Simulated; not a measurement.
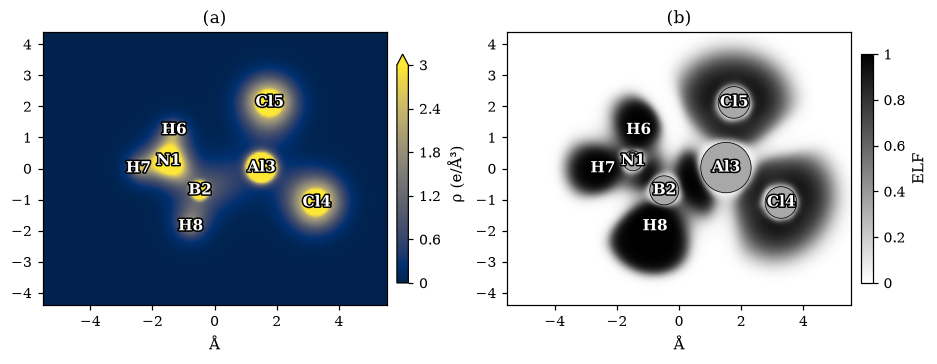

Figure 1: AlBCl$_{2}$H$_{3}$N. (a) electron density; (b) ELF on the molecular plane. Grey discs cover the atomic cores in the ELF map.

Geometry: PBE0-D4/def2-TZVP.

Theory: RKS PBE0-D4/def2-TZVPP.

Input

```
crystal:
  periodic: [false, false, false]
  atoms:
    - {symbol: N, position_ang: [0.624517, 0.164856, 1.360884]}
    - {symbol: B, position_ang: [0.727861, -0.444158, 0.122032]}
    - {symbol: Al, position_ang: [-0.795546, -0.004439, -1.279987]}
    - {symbol: Cl, position_ang: [-0.969136, -0.732137, -3.238423]}
    - {symbol: Cl, position_ang: [-2.325684, 1.313381, -0.663353]}
    - {symbol: H, position_ang: [-0.124283, 0.790164, 1.614538]}
    - {symbol: H, position_ang: [1.294548, 0.025537, 2.101855]}
    - {symbol: H, position_ang: [1.659824, -1.170405, -0.073544]}
basis:
  gaussian: {orbitals: def2-TZVPP}
hamiltonian: {xc: pbe0, dispersion: d4}
output: {orbitals: {seedname: orbitals}}
```

Run with:

```sh
dft run in.yaml --threads 2 --pin off --events-out ev --progress --plain --max-ram 4352MiB
```

### What does the map show?

- The section cuts through N, B, Al, Cl and H sites.
- B–N (1.38 Å): the density is about 2 e/Å³ at the midpoint; the ELF peaks at about 0.95 between the atoms, as expected for a short, strongly polar bond.
- Al–Cl (2.10 Å): ρ is about 0.74 e/Å³ halfway; the ELF peaks at about 0.85 in the valence shell of Cl, 0.9 Å from its nucleus, and is about 0.80 at the midpoint.
- Al–B (2.12 Å): the density is about 0.6 e/Å³ at the midpoint; the ELF peaks at about 1 between the atoms: a covalent bond.
- N–H (1.01 Å): ρ is about 3 e/Å³ halfway; the ELF climbs to about 1 towards the hydrogen, as it does in any bond to H (a covalent bond by its length).
- B–H (1.20 Å): ρ at the midpoint is about 1.3 e/Å³; the ELF climbs to about 1 towards the hydrogen: an ordinary covalent bond to hydrogen.
- The ELF also peaks beside Cl4 and Cl5, away from the bonds: lone-pair regions.

The PBE0-D4/def2-TZVPP single point behind this (8 atoms in its input) needed 4.8 s of wall time on 2 threads of Arm Neoverse V2. The host was shared with other jobs. The program was a development build.
